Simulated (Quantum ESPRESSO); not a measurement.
# SrBrF: electron bands

A single layer of SrBrF with a hexagonal cell, 2.7 Å from its lowest to its highest nuclei; a = 4.137 Å in the plane. The bands below were calculated in Quantum ESPRESSO with the PBE functional (a plane-wave cutoff of 1034 eV). Dots are the computed points. Zero is the top of the valence band.

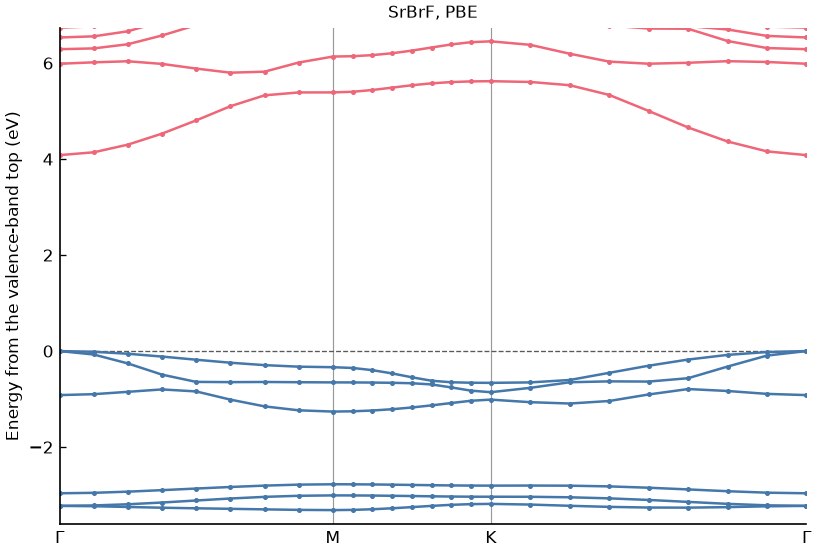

**Where on the path is the highest filled state?** At Γ.

**Where does the lowest empty state lie?** At Γ.

**Is the gap on this path direct, and how large is it?** Direct, 4.08 eV.

Gaps from PBE tend to fall short of measured ones, often by a third or more. The run leaves out spin–orbit coupling, which splits some of these bands by up to a few tenths of an eV.

Measured cost of this study's runs, whether or not they are used above (Quantum ESPRESSO's pw.x, PBE, SrBrF, 3 atoms, cutoff 76 Ry), all on 4 MPI ranks of Arm Neoverse V1, shared host:

| run | k-mesh | wall time |
| --- | --- | --- |
| SCF | 9×9×1 | 26 s |
| bands at fixed density | – | 21 s |

Each time is that of one step. Some steps read the files of earlier runs, which need not all be listed here.

[This study's Quantum ESPRESSO runs used version 7.5.]
